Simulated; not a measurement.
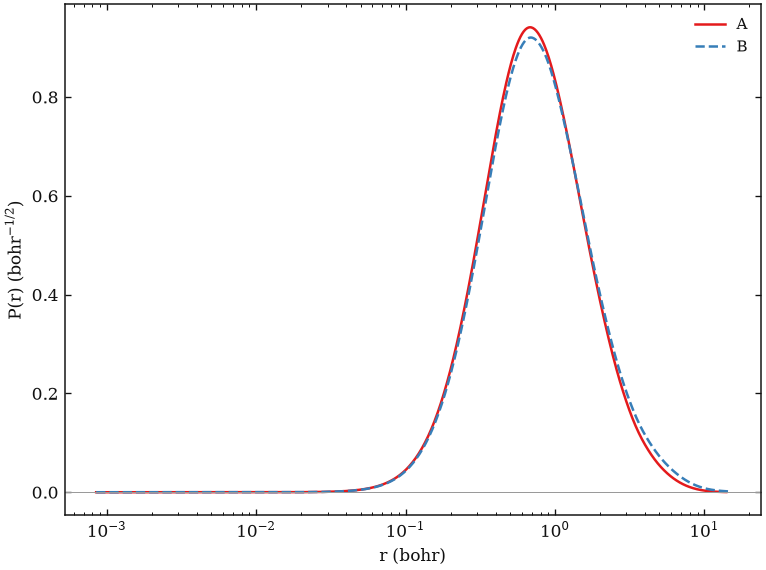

Two nuclei with the same 59 electrons, [Xe] 4f3 6s2, were computed: Pr; Z = 59.2 with 59 electrons. Computed with the in-house radial solver: scalar-relativistic Kohn-Sham, SCAN, spin-unpolarised, spherical densities, finite nucleus.

The plot shows P(r) = r R(r) of the 4f orbital in both runs (large components where relativistic).

### Which curve belongs to which run?

A is Z = 59.2 with 59 electrons (⟨r⟩ = 1.14 bohr, eigenvalue −3.25 eV); B is Pr (⟨r⟩ = 1.21 bohr, eigenvalue −0.860 eV). The larger nuclear charge pulls the orbital in.

Run times: of two timed runs behind this, the shorter needed 0.54 s of wall time and the longer 0.74 s, on one thread (processor not recorded).
